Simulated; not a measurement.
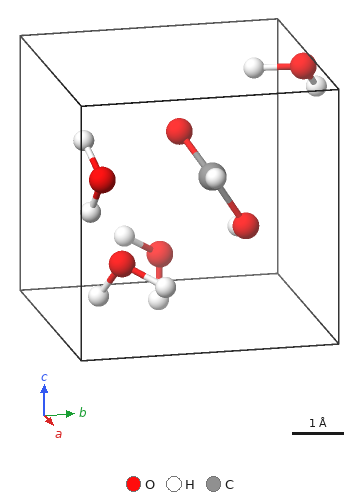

Starting frame of a dynamics run of a periodic cell with 4 H2O + 1 HCOOH at 1.339 g/cm³. It starts from the last geometry of an earlier run, with fresh velocities. A ball-and-stick model of the simulation cell, seen slightly off an axis.

Theory: DFT r2SCAN, scalar-relativistic, plane waves, PAW.

Input
```yaml
crystal:
  lattice:
    - [5.270442, 0.0, 0.0]
    - [0.0, 5.270442, 0.0]
    - [0.0, 0.0, 5.270442]
  atoms:
    - { symbol: O, position: [0.12517899, 0.5081355, 0.13976522] }
    - { symbol: H, position: [0.13946315, 0.49939195, -0.0345914] }
    - { symbol: H, position: [0.19043292, 0.35466216, 0.23869378] }
    - { symbol: O, position: [0.4041669, 0.99889903, 0.92383194] }
    - { symbol: H, position: [0.28572261, 1.07753014, 0.80659278] }
    - { symbol: H, position: [0.34729946, 0.82054601, 0.91220456] }
    - { symbol: O, position: [0.95608405, 0.0867484, 0.68942458] }
    - { symbol: H, position: [0.85806055, 0.06444811, 0.53696012] }
    - { symbol: H, position: [0.82053931, 0.04699655, 0.80917927] }
    - { symbol: O, position: [0.69964778, 0.22454204, 0.27908588] }
    - { symbol: H, position: [0.5954277, 0.15820833, 0.12827482] }
    - { symbol: H, position: [0.79674161, 0.37057606, 0.20442107] }
    - { symbol: O, position: [0.57503397, 0.73517266, 0.3608263] }
    - { symbol: C, position: [0.59216713, 0.60092576, 0.56795493] }
    - { symbol: O, position: [0.42298735, 0.51289962, 0.70417166] }
    - { symbol: H, position: [0.3977335, 0.74656071, 0.31040449] }
    - { symbol: H, position: [0.79971299, 0.56510217, 0.62077696] }
basis:
  ecutwfc: 500.0
kpoints:
  mp_grid: { grid: [1, 1, 1] }
hamiltonian:
  xc: r2scan
scf:
  occupations: { method: fermi_dirac, width: 0.05 }
  lower_state_search: "off"
md:
  timestep: 0.5
  n_steps: 100
  ensemble: nve
  temperature: 700.0
  initial_velocities: maxwell_boltzmann
  seed: 990634
```

Command:
```bash
dft run input.yaml --threads 1 --pin off --max-ram 3072MiB --backend cpu --events-out ev --progress --plain --runs-dir out
```

### Predict how the run goes.

Over the second half the temperature averages 562 K (spread ±77 K). The potential energy still changes at the end, so equilibrium isn't shown. The potential energy in the second half lies on average 16.8 meV per atom above the first frame. Root-mean-square distances from the starting positions over the second half, with the common drift of all atoms taken out: H 0.59 Å, O 0.23 Å, C 0.20 Å. The heavy atoms stay within a fraction of a molecule's size of their starting places; so short a run doesn't tell a liquid from a solid.

Along the run (each row but the first and the last is the mean over the interval that it begins):

```json
{"time (fs)": "0.0", "potential energy (meV/atom)": "0.0", "T (K)": "700"}
{"time (fs)": "8.0", "potential energy (meV/atom)": "20.4", "T (K)": "532"}
{"time (fs)": "16.0", "potential energy (meV/atom)": "22.2", "T (K)": "517"}
{"time (fs)": "24.0", "potential energy (meV/atom)": "21.9", "T (K)": "519"}
{"time (fs)": "32.0", "potential energy (meV/atom)": "23.5", "T (K)": "507"}
{"time (fs)": "40.0", "potential energy (meV/atom)": "10.4", "T (K)": "614"}
{"time (fs)": "48.0", "potential energy (meV/atom)": "8.5", "T (K)": "631"}
```

The paths of the atoms:

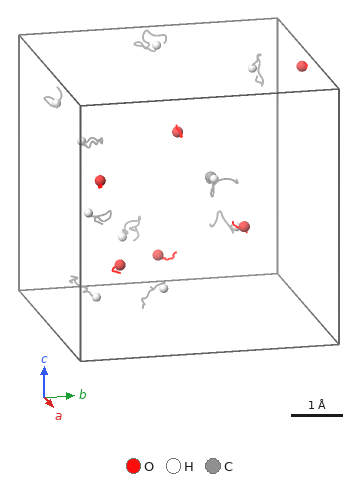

Limits of the set-up: the periodic images lie only 5.3 Å apart, so the values are limited by the cell's size.

Run time: the r2SCAN dynamics run behind this (17 atoms in its input) needed 13 min of wall time on one thread of Arm Neoverse V2, with a peak memory of 0.55 GiB. The host was shared, and the program was a development build.
